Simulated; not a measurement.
**FNO: density, localisation and related maps**

```xyz
3

O     0.8683    0.2430    0.5047
N     0.1489   -0.4825    0.0299
F    -1.0173    0.2396   -0.5347
```

Geometry: PBE0-D4/def2-TZVP.

All numbers below come from an electronic-structure code, RKS PBE0-D4/def2-TZVPP.

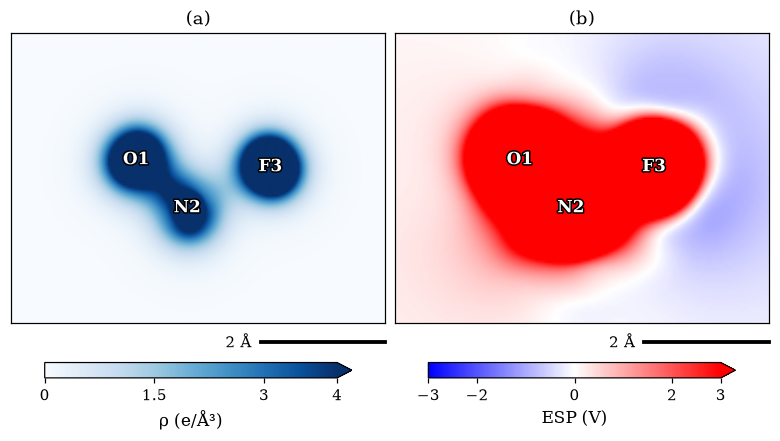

Figure 1. (a) electron density; (b) molecular electrostatic potential on the molecular plane.

Read the bonding off the picture.

Answer. The plane passes through O, N and F nuclei.
N–O (1.13 Å): ρ is about 4.5 e/Å³ halfway.
N–F (1.48 Å): ρ is about 1.7 e/Å³ halfway.
In this plane, outside the dense part of the molecule, the potential is most negative (−1.0 V) near F3.

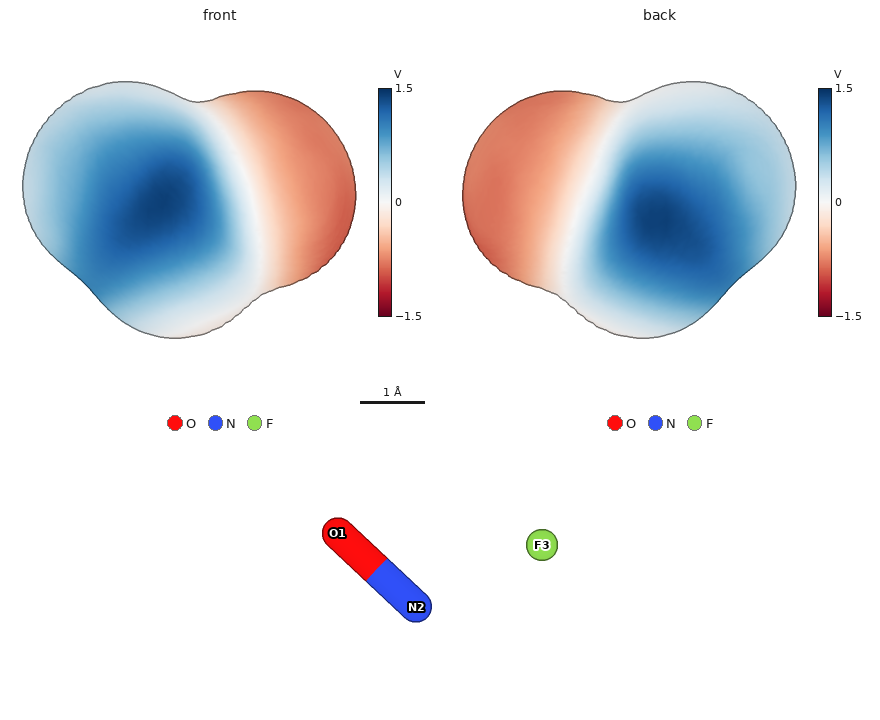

Figure 2. The molecular electrostatic potential painted on the density surface at 0.002 e/bohr³, seen from the front and from behind; red is negative and blue positive. The bare structure is drawn below in the same view.

Where is the surface potential most negative and most positive?

Answer. The most negative region (about −0.9 V) lies over F3, the most positive (about +1.4 V) over N2.

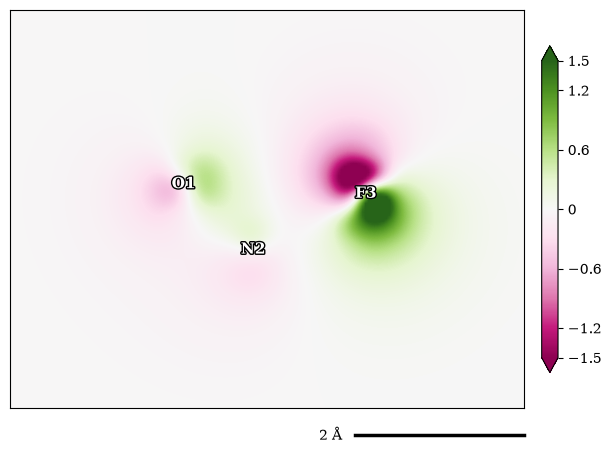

Figure 3. The HOMO−1 on the molecular plane (values in Å⁻³ᐟ²; the overall sign is arbitrary).

Describe this orbital and give its energy.

Answer. It lies mainly on F3 (about 85 %) and O1 (about 10 %); it is symmetric in the molecular plane (an in-plane orbital: σ, lone-pair or in-plane π type); largely a lone pair of F3. Its energy is −11.42 eV.

The PBE0-D4/def2-TZVPP single point behind this (3 atoms in its input) took 0.61 s on 2 threads of AMD EPYC 7R13. Command: `dft run in.yaml --threads 2 --pin off --events-out ev --progress --plain --max-ram 32768MiB --backend cpu`. The host was shared, so the time is rough. The program was a development build.
